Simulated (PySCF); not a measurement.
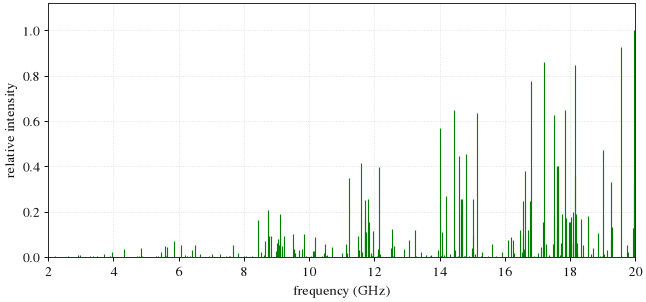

C₅H₆F₂, SMILES C=C=CCC(F)F. Simulated rotational absorption lines between 2 and 20 GHz at 3 K: rigid rotor with the equilibrium constants and dipole of one optimised conformer (PBE0-D3(BJ)/def2-SVP, PySCF), commonest isotopes; no centrifugal distortion, hyperfine structure, internal rotation or nuclear-spin weights; lines within 1 MHz of each other are summed.

What are the rotational constants, and what kind of rotor is it?

Rotational constants A, B, C = 5.064, 1.576, 1.350 GHz; Ray's κ = −0.88, an asymmetric top on the prolate side.

Assign the strongest lines, as J(Ka,Kc).

```
  GHz   upper   lower  type  relative intensity
19.95  7(0,7)  6(0,6)     a                1.00
19.57  7(1,7)  6(1,6)     a                0.93
17.21  6(0,6)  5(0,5)     a                0.86
18.14  6(1,5)  5(1,4)     a                0.85
16.80  6(1,6)  5(1,5)     a                0.78
14.43  5(0,5)  4(0,4)     a                0.65
17.86  6(2,4)  5(2,3)     a                0.65
15.15  5(1,4)  4(1,3)     a                0.63
```

Caveats: coarse grid, loose stop and no frequency check, small forces are noise and the end may be a saddle.

The PBE0-D3(BJ)/def2-SVP geometry optimisation behind this (13 atoms in its input) took 46 s of wall time on one thread of Arm Neoverse V2, with a peak memory of 0.48 GiB. The host was shared with other jobs.
